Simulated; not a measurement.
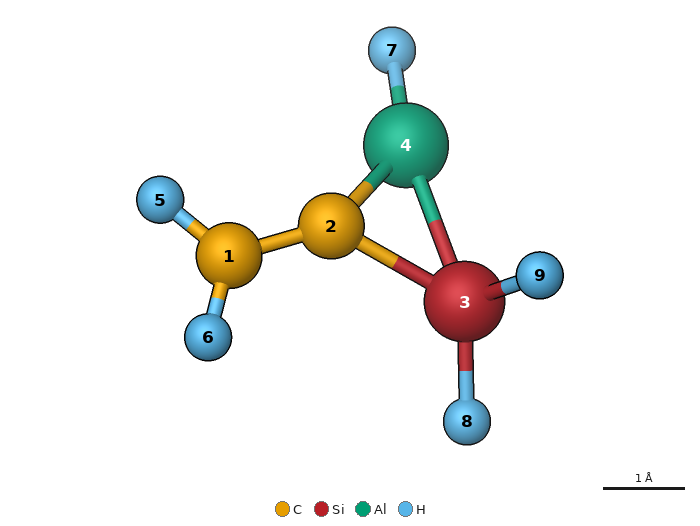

The view is orthographic, and the bar gives the scale. Computed geometry: PBE-D4/def2-SVP optimisation. No frequency run is at hand to confirm it as a minimum.

Reconstruct the coordinates (Å) as seen: x to the right, y up, z towards the viewer, origin at the mean of the atomic positions.

```xyz
9
C2H5AlSi
C   -1.57  -0.12   0.58
C   -0.30   0.25   0.28
Si   1.36  -0.69   0.05
Al   0.63   1.25  -1.11
H   -2.42   0.57   0.47
H   -1.83  -1.14   0.94
H    0.46   2.43  -2.18
H    1.39  -2.18  -0.21
H    2.29  -0.37   1.19
```

Timing: the calculation behind this (9 atoms in its input) needed 67 s of wall time on 2 threads of Arm Neoverse V1. The host was shared with other jobs. The program was a development build.
